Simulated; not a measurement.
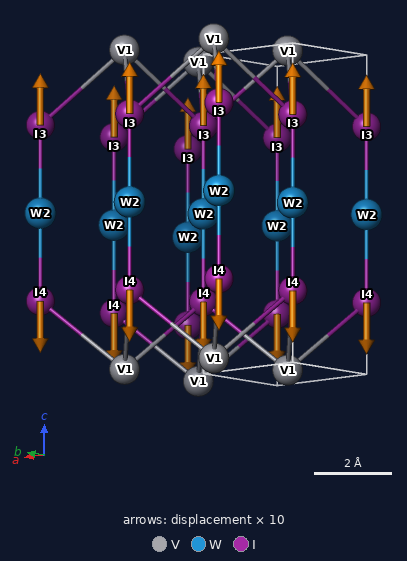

A relaxation of a crystal of VWI2 (a generated structure, set up in P-6m2) (coarse preliminary run). The starting structure is drawn; orange arrows show the displacements (the part carried along by the change of the cell is left out), magnified 10 times.

The picture is a ball-and-stick view of the cell of the calculation, repeated 2 × 2 × 1 with one cell outlined, seen from a free direction.

Method: DFT PBE, scalar-relativistic, plane waves, PAW.

The input:
```yaml
crystal:
  lattice:
    - [4.28098879, 0.0, 0.0]
    - [-2.1404944, 3.70744505, 0.0]
    - [0.0, 0.0, 8.39747168]
  atoms:
    - { symbol: V, position: [0.33333333, 0.66666667, 0.0], spin: 2.0 }
    - { symbol: W, position: [0.0, 0.0, 0.5] }
    - { symbol: I, position: [0.0, 0.0, 0.77575002] }
    - { symbol: I, position: [0.0, 0.0, 0.22424998] }
basis:
  ecutwfc: 420
kpoints:
  mp_grid: { grid: [6, 6, 2] }
hamiltonian:
  xc: pbe
scf:
  occupations: { method: gaussian, width: 0.1 }
  lower_state_search: "off"
output:
  forces: true
  stress: true
  eigenvalues: true
  populations: true
magnetization:
  spin_polarized: true
relax:
  adjacent_minimum: "off"
  f_tol: 0.04
  max_steps: 70
  cell: { stress_tol: 0.4 }
```

Command:
```bash
dft run input.yaml --threads 1 --pin off --max-ram 2560MiB --backend cpu --events-out ev --progress --plain --runs-dir out
```

Q: What did the optimiser do to the structure, and how much energy did it gain?

A: The energy falls by 985 meV per atom in 7 accepted moves (9 points after the start). The largest force component goes from 6.8 to 0.018 eV/Å. Pressure: 6.83 GPa at the start and 0.04 GPa at the end. The line search rejected the trial step at point 6 of the run. The SCF was repeated once at an unchanged geometry on a basis and grid sized afresh for the cell, which shifted the energy by 0.8 meV per atom at most. The largest moves relative to the cell, 0.14 Å, are those of I3 and I4. I4 goes along −c. V and W stay in place. The volume changes by −35.2 %, with a = b 4.281 → 3.310 Å (−22.7 %), c 8.397 → 9.097 Å (+8.3 %). Near-neighbour distances that change, for instance: I3–I3 4.281 → 3.310 Å, V1–I3 3.107 → 2.697 Å, W2–I3 2.316 → 2.646 Å. Among the angles between lasting bonds that change: I3–V1–I4 74.6° → 89.8°, I3–V1–I3 87.1° → 75.7°, V1–I4–V1 87.1° → 75.7°. The space group stays P-6m2 (No. 187). The program noted that the starting moments weren't kept. The run may lie on a higher electronic state than the lowest, so the end point isn't shown to be the ground-state structure.

Limits of the set-up: the k-point mesh is coarse for a cell with partly filled bands.

The PBE cell relaxation behind this (4 atoms in its input) took 2.4 min of wall time on one thread of Intel Xeon 6975P-C (Granite Rapids), with a peak memory of 0.65 GiB. The host was shared, so the time is rough. The program was a development build.
